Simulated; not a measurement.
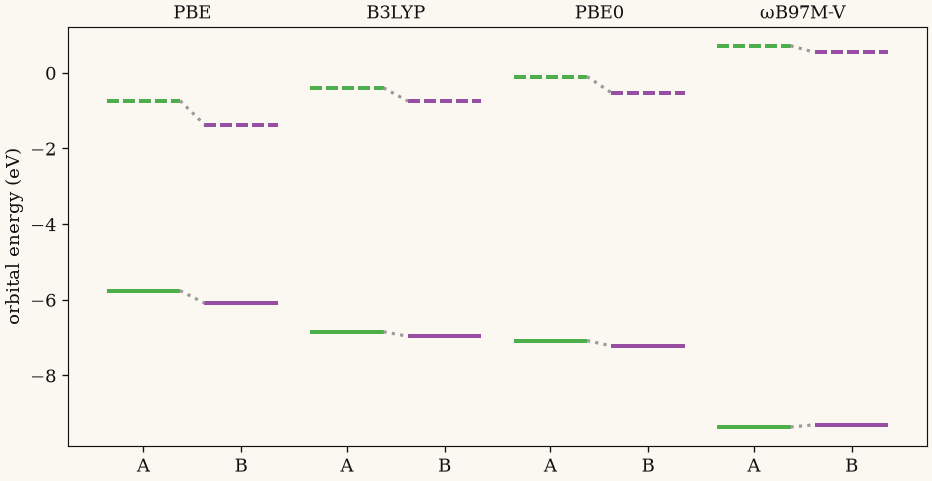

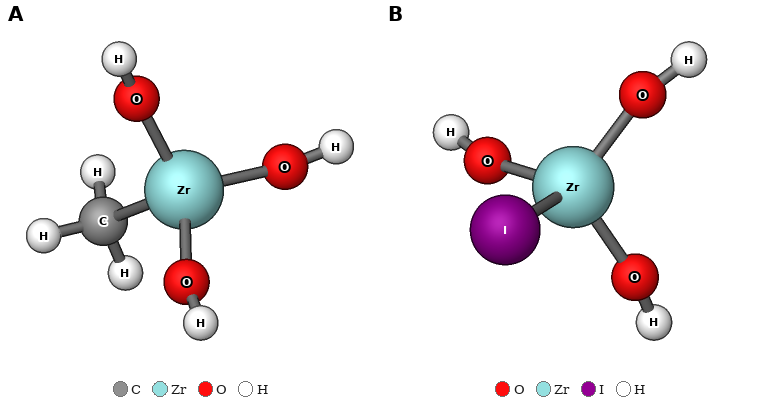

One change: A, CH₆O₃Zr (SMILES [CH3][Zr]([OH])([OH])[OH]), becomes B, ZrH₃O₃I (SMILES [OH][Zr]([OH])([OH])[I]). CH₃ on Zr is replaced by I. HOMO (solid) and LUMO (dashed) computed in def2-TZVPP at PBE0-D4/def2-TZVP geometries, both minima by their frequencies, gas phase. Empty levels above zero depend strongly on the basis.

Question: What does the change do to HOMO and LUMO?

Answer: PBE: the HOMO falls by 0.33 eV, the LUMO falls by 0.63 eV, and the separation goes from 5.02 to 4.72 eV. B3LYP: the HOMO falls by 0.12 eV, the LUMO falls by 0.35 eV, and the separation goes from 6.45 to 6.22 eV. PBE0: the HOMO falls by 0.14 eV, the LUMO falls by 0.43 eV, and the separation goes from 6.98 to 6.69 eV. ωB97M-V: the HOMO rises by 0.06 eV, the LUMO falls by 0.17 eV, and the separation goes from 10.08 to 9.85 eV.

Question: Do the functionals agree on the effect?

Answer: Not on every direction; the HOMO shift lies between −0.33 and 0.06 eV and the LUMO shift between −0.63 and −0.17 eV, while the separations themselves differ by up to 5.1 eV between functionals.

Caveats: core potentials past krypton; spin-orbit coupling is left out, and with I it can shift these values.
